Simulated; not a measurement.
A series of calculations on CH₅AsSe

## 1. Relaxation

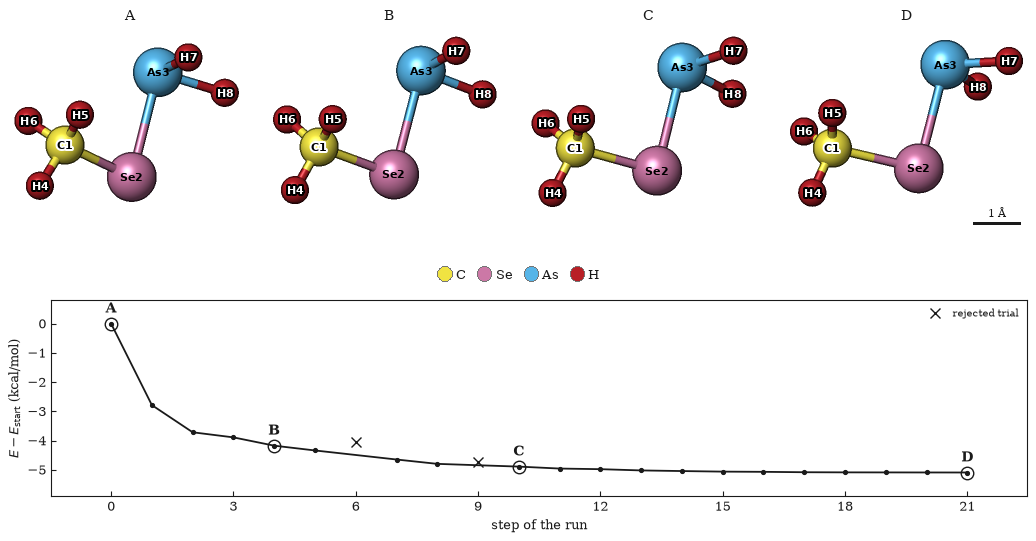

Frames of a relaxation of CH₅AsSe, marked on the history of the run. The picture is a ball-and-stick view, seen from a free direction.

The run was meant to prepare an end point of a later path (inversion) calculation, from a guessed geometry; whether the relaxed structure still is that end point isn't judged here.

Theory: RKS PBE-D4/def2-SVP. Set-up: no spin polarisation; force threshold 0.015 eV/Å; at most 40 steps.

**What happens along the run?**

Over 19 accepted moves (21 points after the start) the energy falls by 5.09 kcal/mol. Largest force component: 1.7 eV/Å at the start, 0.0096 eV/Å at the end. The line search rejected the trial steps at points 6, 9 of the run, counted from 0. The forces were under the threshold at step 18 (counted from 0), but the run went on from there. The atom that moves furthest after the best rigid fit is H7 (0.98 Å). Largest moves by element: H 0.98 Å, Se 0.61 Å, As 0.50 Å, C 0.22 Å. Near-neighbour distances that change, for instance: As3–H7 1.617 → 1.544 Å, C1–Se2 1.913 → 1.972 Å, C1–H4 1.145 → 1.107 Å, As3–H8 1.577 → 1.543 Å. Among the angles between lasting bonds that change: C1–Se2–As3 89.6° → 96.2°, H4–C1–H5 104.5° → 109.2°, Se2–C1–H4 109.7° → 105.7°. Among other motions, groups turn about Se2–As3 by about 60°. From step 0 to 4: H7 moves most (0.28 Å), energy −4.18 kcal/mol. From step 4 to 10: H7 moves most (0.39 Å), energy −0.72 kcal/mol. From step 10 to 21: H7 moves most (0.40 Å), energy −0.20 kcal/mol.

## 2. Relaxation

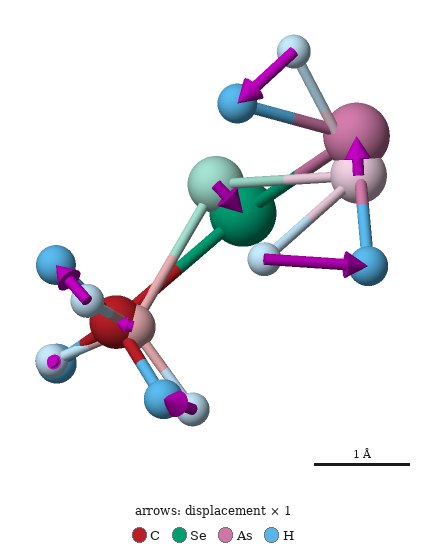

A relaxation of CH$_{5}$AsSe. The starting structure is drawn faded, the final one solid; purple arrows show the displacements, at their true length. The two geometries are superimposed by the best rigid fit.

Style: ball-and-stick. Shown from a free direction.

The run was meant to prepare an end point of a later path (inversion) calculation, from a guessed geometry; whether the relaxed structure still is that end point isn't judged here.

These are results of RKS PBE-D4/def2-SVP, not measurements.

The input:
```yaml
crystal:
  periodic: [false, false, false]
  atoms:
    - { symbol: C, position_ang: [-0.5579, 1.1036, -0.4009] }
    - { symbol: Se, position_ang: [-0.6723, 0.0026, 1.159] }
    - { symbol: As, position_ang: [0.4164, -1.7592, -0.0254] }
    - { symbol: H, position_ang: [-1.0142, 2.1305, -0.182] }
    - { symbol: H, position_ang: [0.4511, 1.3188, -0.7235] }
    - { symbol: H, position_ang: [-1.1496, 0.6798, -1.2515] }
    - { symbol: H, position_ang: [0.07446, -1.08887, -1.45709] }
    - { symbol: H, position_ang: [-0.91685, -2.59371, -0.13343] }
basis:
  gaussian: { orbitals: def2-SVP }
hamiltonian:
  xc: pbe
  dispersion: d4
relax:
  f_tol: 0.015
  max_steps: 40
```

Command:
```bash
dft run input.yaml --threads 2 --pin off --max-ram 3072MiB --backend cpu --events-out ev --progress --plain --runs-dir out
```

What happened in the run?

The atom that moves furthest after the best rigid fit is H7 (1.12 Å). Largest moves by element: H 1.12 Å, Se 0.42 Å, As 0.42 Å, C 0.18 Å. Some distances before and after: As3–H7 1.617 → 1.547 Å, C1–Se2 1.913 → 1.968 Å, C1–H4 1.145 → 1.107 Å, As3–H8 1.577 → 1.547 Å. Among the angles between lasting bonds that change: C1–Se2–As3 89.6° → 100.2°, H4–C1–H5 104.5° → 109.5°, Se2–C1–H5 114.4° → 110.4°. Among other motions, groups turn about Se2–As3 by about 65°. Over 13 accepted moves (15 points after the start) the energy falls by 0.386 eV. The largest force component goes from 2 to 0.0055 eV/Å. The line search rejected the trial steps at points 11, 14 of the run, counted from 0.

## 3. Path

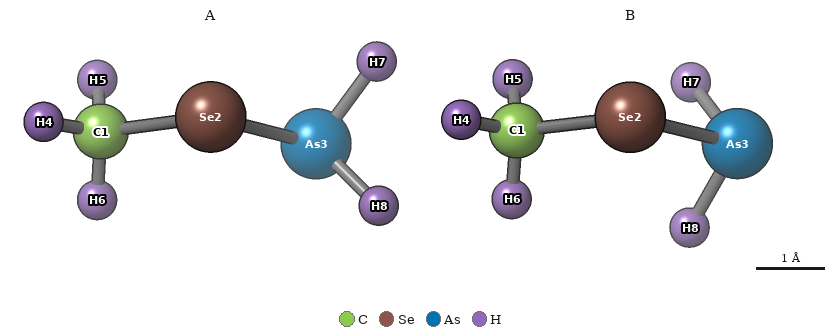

The two relaxed end points of a path for CH5AsSe. The picture is a ball-and-stick view, seen at a tilt.

The calculation used RKS PBE-D4/def2-SVP.

Input
```yaml
crystal:
  periodic: [false, false, false]
  atoms:
    - { symbol: C, position_ang: [-0.704094, 1.238578, -0.473464] }
    - { symbol: Se, position_ang: [-0.106997, 0.253405, 1.127314] }
    - { symbol: As, position_ang: [0.877314, -1.593757, -0.055453] }
    - { symbol: H, position_ang: [-1.211965, 2.146853, -0.094823] }
    - { symbol: H, position_ang: [0.156334, 1.537047, -1.100794] }
    - { symbol: H, position_ang: [-1.423268, 0.63932, -1.062366] }
    - { symbol: H, position_ang: [2.206189, -1.596324, 0.730987] }
    - { symbol: H, position_ang: [0.298586, -2.682221, 0.872899] }
basis:
  gaussian: { orbitals: def2-SVP }
hamiltonian:
  xc: pbe
  dispersion: d4
neb:
  order_check: false
  images: 9
  f_tol: 0.05
  max_iterations: 60
  initial_path: idpp
  final_atoms:
    - { symbol: C, position_ang: [-0.57037364, 1.00258809, -0.37345201] }
    - { symbol: Se, position_ang: [-0.18107151, 0.4344835, 1.46998045] }
    - { symbol: As, position_ang: [0.96443971, -1.62800411, 1.04668104] }
    - { symbol: H, position_ang: [-1.11416458, 1.96473732, -0.3026868] }
    - { symbol: H, position_ang: [0.36925871, 1.1503795, -0.93849805] }
    - { symbol: H, position_ang: [-1.20831683, 0.25419294, -0.88037707] }
    - { symbol: H, position_ang: [1.87455225, -1.07756071, -0.07615197] }
    - { symbol: H, position_ang: [-0.04222512, -2.15791554, -0.00119559] }
```

Command:
```bash
dft run input.yaml --threads 2 --pin off --max-ram 3072MiB --backend cpu --events-out ev --progress --plain --runs-dir out
```

Q: Predict the minimum-energy path and its barrier.

A: The barrier is about 1.63 eV in both directions, with image 3 at the top; the ends have nearly the same energy. The motion is an umbrella inversion at As3. No bond forms or breaks between the ends. Bond angles that change up to the highest image, for instance: Se2–As3–H8 95.3° → 122.2°, Se2–As3–H7 95.9° → 122.2°. The band is converged. At the top, the vibrational analysis gives one imaginary mode (885i cm⁻¹), as a transition state must have.

Energies of the converged images:

```
image  path (Å)  E (eV)
    0      0.00   0.000
    1      0.35   0.131
    2      0.71   0.900
    3      1.06   1.631
    4      1.32   1.203
    5      1.58   0.516
    6      1.84   0.200
    7      2.10   0.102
    8      2.37   0.042
    9      2.63   0.006
   10      2.89  -0.008
```

The geometry at the top of the path:

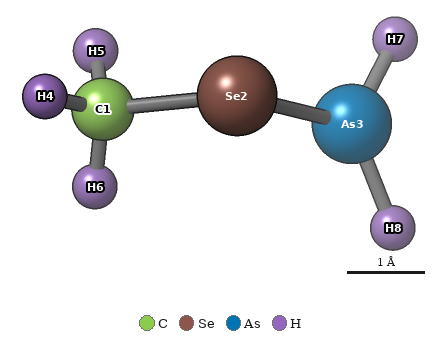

Cost: 44 s on 2 threads of AMD EPYC 9R45 96-Core Processor (Zen 5), with other jobs on the host, peak memory 0.17 GiB.
